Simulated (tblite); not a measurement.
CH₄FSSi: energy and gradient calculation

System: CH₄FSSi, multiplicity 2, SMILES C[SiH](F)[S].
Method: GFN2-xTB, R-SCC (tblite 0.8.0).

The geometry comes from this level: GFN2-xTB.

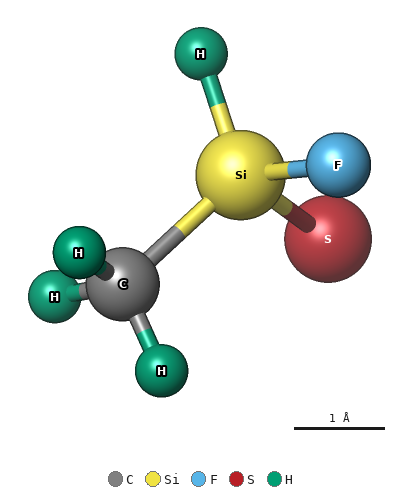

**Figure 1.** The input geometry (ball-and-stick view, seen at a tilt). Bond lengths as drawn: C–H 1.09 Å, C–Si 1.89 Å, F–Si 1.61 Å, H–Si 1.45 Å and S–Si 2.12 Å.

Results in brief:

```tsv
quantity	value
outcome	converged
total energy	−13.929723 hartree
largest force	0.022 eV/Å
dipole moment	3.02 D
hardware	1 thread of Intel Xeon @ 2.70GHz, 189 GiB of memory available, shared host
peak memory	0.067 GiB
```

Notes:

The record of the run, not the program, notes: no spin polarisation.

Input file (script.py):
```python
import json
import numpy as np
from ase import Atoms
from ase.units import Bohr
from tblite.ase import TBLite
from ase.units import Hartree
from ase.units import Debye

mol = Atoms(["C", "Si", "F", "S", "H", "H", "H", "H"], positions=Bohr * np.array([
    [-0.577217, 1.857771, 0.229299],
    [0.706512, -1.440671, -0.267925],
    [1.832808, -2.408248, 2.390674],
    [-2.239420, -3.942951, -1.336962],
    [0.921903, 3.127667, 0.820028],
    [-1.406504, 2.607482, -1.490748],
    [-2.027279, 1.868164, 1.685371],
    [2.789198, -1.669214, -2.029755],
]))
start = mol.get_positions()

mol.calc = TBLite(method="GFN2-xTB", multiplicity=2, accuracy=0.1)
print(f"Potential energy: {mol.get_potential_energy() / Hartree:.6f} Eh")
print(f"Dipole: {np.linalg.norm(mol.get_dipole_moment()) / Debye:.4f} D")
print("Charges:", np.round(mol.get_charges(), 4))
print("Forces (eV/angstrom):")
for a, F in zip(mol, mol.get_forces()):
    print(f"{a.symbol:<2} {F[0]:11.6f} {F[1]:11.6f} {F[2]:11.6f}")
json.dump(dict(energy=mol.get_potential_energy(), forces=mol.get_forces().tolist(), dipole=mol.get_dipole_moment().tolist(), charges=mol.get_charges().tolist(),
               symbols=mol.get_chemical_symbols(), start=start.tolist(), final=mol.positions.tolist()), open("results.json", "w"))
```

Command:
```bash
python script.py
```

Output:
```
------------------------------------------------------------
  cycle        total energy    energy error   density error
------------------------------------------------------------
      1     -13.60401682302  -1.3700381E+01   2.8418104E-01
      2     -13.83939517286  -2.3537835E-01   2.2265289E-01
      3     -13.92340841828  -8.4013245E-02   1.3201588E-01
      4     -13.92384384521  -4.3542694E-04   7.8523497E-02
      5     -13.92852699801  -4.6831528E-03   5.6475580E-02
      6     -13.92875501512  -2.2801711E-04   4.9543703E-02
      7     -13.92824128625   5.1372887E-04   4.0792140E-02
      8     -13.92959860795  -1.3573217E-03   1.6587171E-02
      9     -13.92970562286  -1.0701492E-04   5.8984508E-03
     10     -13.92971953757  -1.3914711E-05   2.3663889E-03
     11     -13.92971964195  -1.0438173E-07   3.0338364E-03
     12     -13.92972272706  -3.0851044E-06   2.6447921E-04
     13     -13.92972259382   1.3323956E-07   6.5871611E-04
     14     -13.92972273970  -1.4587643E-07   1.7835875E-04
     15     -13.92972275061  -1.0911448E-08   2.5686266E-05
     16     -13.92972275059   2.0653701E-11   1.1991117E-05
     17     -13.92972275065  -6.6902928E-11   1.2124239E-05
     18     -13.92972275071  -5.7028160E-11   1.1578058E-06
------------------------------------------------------------

 total:                                   0.006 sec
Potential energy: -13.929723 Eh
Dipole: 3.0216 D
Charges: [-0.1946  0.5659 -0.2611 -0.2116  0.0436  0.044   0.0594 -0.0457]
Forces (eV/angstrom):
C     0.001821   -0.019661   -0.007734
Si   -0.006153    0.017425   -0.011229
F     0.000087    0.000275    0.011428
S     0.004769    0.000264    0.000324
H     0.003467    0.003094    0.004622
H     0.001613   -0.001087    0.004172
H    -0.001578    0.003120    0.001843
H    -0.004026   -0.003432   -0.003427
```

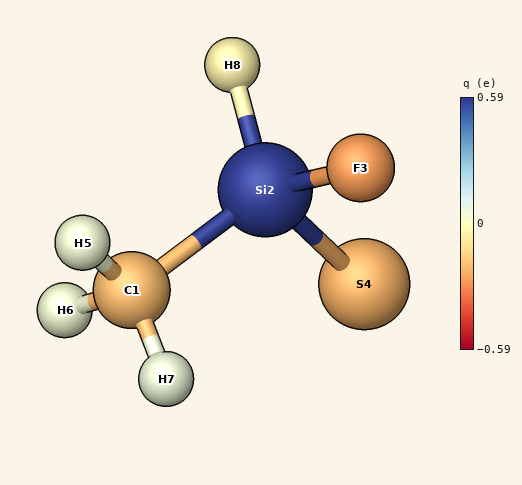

**Figure 2.** Mulliken charges, as the colour of each atom (ball-and-stick view, seen at a tilt; atoms are numbered from 1 in the order of the input). By element: C −0.19, Si +0.57, F −0.26, S −0.21 and H −0.05 to +0.06 e.

The tblite run behind this (8 atoms in its input) took 0.25 s of wall time on one thread of Intel Xeon at 2.7 GHz. The machine was shared with other jobs.
